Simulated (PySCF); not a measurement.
```xyz
23
charge 0, multiplicity 1
Al    1.2061   -0.0197    0.8540
C     0.9623   -0.0606    2.7968
H    -0.0962    0.0439    3.0891
H     1.5204    0.7485    3.2983
H     1.3260   -1.0092    3.2282
C     2.9735   -0.0111    0.0108
H     2.9176   -0.1207   -1.0853
H     3.6133   -0.8275    0.3874
H     3.5122    0.9304    0.2150
O     0.1688    1.3472    0.1209
C    -0.8707    1.2479   -0.6078
C    -1.4881    2.5421   -1.0326
C    -1.4304    0.0251   -1.0086
C    -0.8882   -1.2175   -0.6434
C    -1.5272   -2.4895   -1.1031
O     0.1505   -1.3528    0.0791
H    -2.3802    2.4044   -1.6550
H    -1.7489    3.1243   -0.1355
H    -0.7387    3.1299   -1.5849
H    -2.3233    0.0401   -1.6319
H    -2.4154   -2.3205   -1.7233
H    -1.7996   -3.0896   -0.2213
H    -0.7867   -3.0757   -1.6686
```

What structure does this define?

Formula C₇H₁₃AlO₂. Coordination, clear cases only: 4 C tetrahedral; 2 O bent; 3 C trigonal planar.

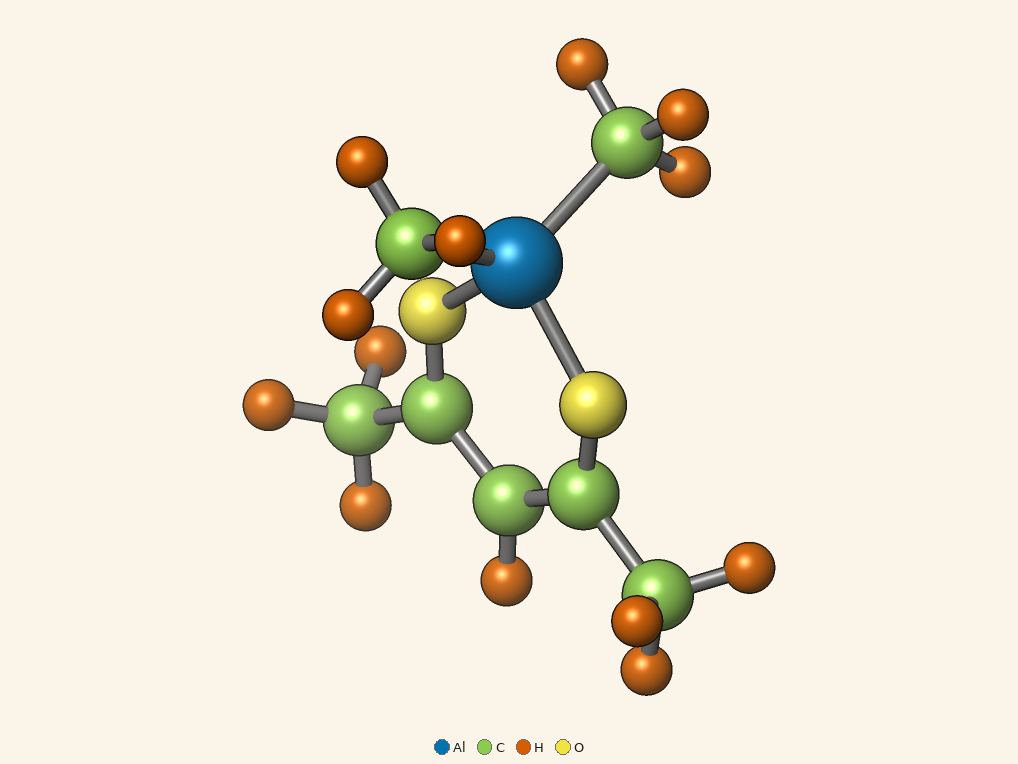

The picture comes from a calculation with PySCF.

Cost: the B3LYP/pcJ-1 indirect spin-spin coupling run behind this (23 atoms in its input) needed 79 s (wall time) on 2 threads of Intel Xeon 6975P-C, with a peak memory of 2.4 GiB. The host was shared with other jobs, which can slow a run.
